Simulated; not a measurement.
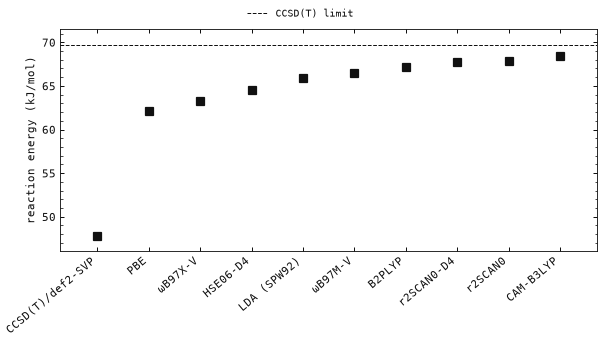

Electronic reaction energy of GeNH₄Cl ([NH2][GeH2][Cl]) + C₂H₇FSi (CC[SiH2]F) → GeNH₃ClF ([NH2][GeH]([F])[Cl]) + C₂H₈Si (CC[SiH3]) (SMILES in brackets) at several levels (functionals in def2-TZVPP unless a basis is named), isolated molecules at PBE0-D4 triple-zeta geometries, minima by their frequencies, no zero-point or thermal terms. The line is frozen-core CCSD(T) at the basis limit (MP2 extrapolated from triple and quadruple zeta, plus CCSD(T) less MP2 in a smaller set). B2PLYP holds a correlation term that converges slowly with the basis, so part of the distance to the limit is basis error. No dispersion term is added to PBE, B2PLYP, r2SCAN0 and CAM-B3LYP. The distance of CCSD(T)/def2-SVP to the limit includes basis error. The limit lies 4.7 kJ/mol from CCSD(T)/def2-TZVPP, so the line itself is uncertain by a part of that.

What range do the values span, the line included?

Answer. From 47.8 kJ/mol (CCSD(T)/def2-SVP) to 69.7 kJ/mol (CCSD(T) limit).

Give the values.

Answer.
```
           level  kJ/mol  less CCSD(T) limit
CCSD(T)/def2-SVP    47.8               −21.9
             PBE    62.1                −7.6
         ωB97X-V    63.3                −6.4
        HSE06-D4    64.6                −5.2
     LDA (SPW92)    65.9                −3.8
         ωB97M-V    66.5                −3.2
          B2PLYP    67.1                −2.6
      r2SCAN0-D4    67.7                −2.0
         r2SCAN0    67.9                −1.8
       CAM-B3LYP    68.4                −1.3
   CCSD(T) limit    69.7                 0.0
```

Note: no scalar relativity up to krypton; outer-core shells are correlated without core-valence functions, which makes the correlated values less sure; one conformer of each flexible molecule.
